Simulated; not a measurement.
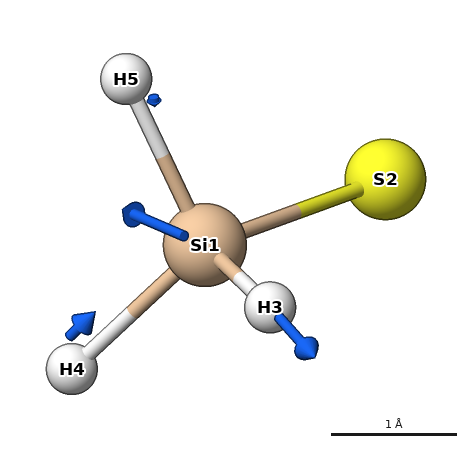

Arrows show the forces on the atoms, 0.2 Å of arrow for 1 eV/Å; forces under a tenth of the largest aren't drawn. Charge 0, doublet. Level of theory: PBE0-D4/def2-TZVPP.

On which atom is the force largest, and how large is it?

Answer. On Si1: 4.65 eV/Å.

Along which bond is the force strongest?

Answer. Si1–H3, now 1.334 Å: the forces push its atoms apart, so a first step downhill lengthens it.

List the force components in the frame of the picture (x right, y up, z towards the viewer), in eV/Å.

```json
{"atom": "Si1", "Fx": "−2.51", "Fy": "1.08", "Fz": "−3.76"}
{"atom": "S2", "Fx": "−0.07", "Fy": "−0.05", "Fz": "0.12"}
{"atom": "H3", "Fx": "1.44", "Fy": "−1.63", "Fz": "3.03"}
{"atom": "H4", "Fx": "1.08", "Fy": "1.04", "Fz": "0.86"}
{"atom": "H5", "Fx": "0.05", "Fy": "−0.44", "Fz": "−0.25"}
```

Timing: the PBE0-D4/def2-TZVPP run behind this (5 atoms in its input) took 14 s (wall time) on 2 threads (processor not recorded). The program was a development build.
